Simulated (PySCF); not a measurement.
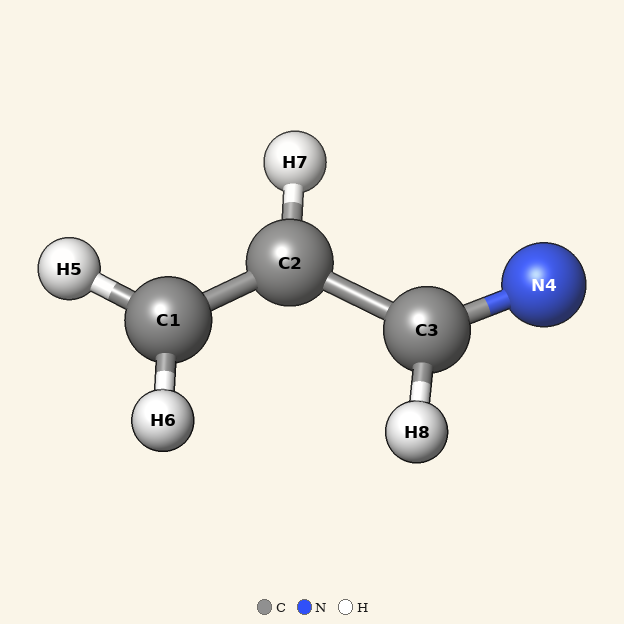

Charge 0, doublet. Computed geometry: GFN2-xTB optimisation. No frequency run is at hand to confirm it as a minimum. Properties computed with UKS B3LYP, pcH-1 on C H N, non-relativistic (PySCF 2.14.0).

Give the isotropic hyperfine couplings (Fermi-contact term alone) of C1, C2, C3, N4, H5, H6, H7, H8.

| atom | isotope | a_iso (MHz) |
| --- | --- | --- |
| C1 | 13C | −4.1 |
| C2 | 13C | 118.0 |
| C3 | 13C | −65.7 |
| N4 | 14N | 22.6 |
| H5 | 1H | 8.4 |
| H6 | 1H | 2.8 |
| H7 | 1H | −7.4 |
| H8 | 1H | 255.8 |

Timing: the PySCF run behind this (8 atoms in its input) took 9.4 s of wall time on one thread of Arm Neoverse V2, with a peak memory of 0.47 GiB. The host was shared, so the time is rough.
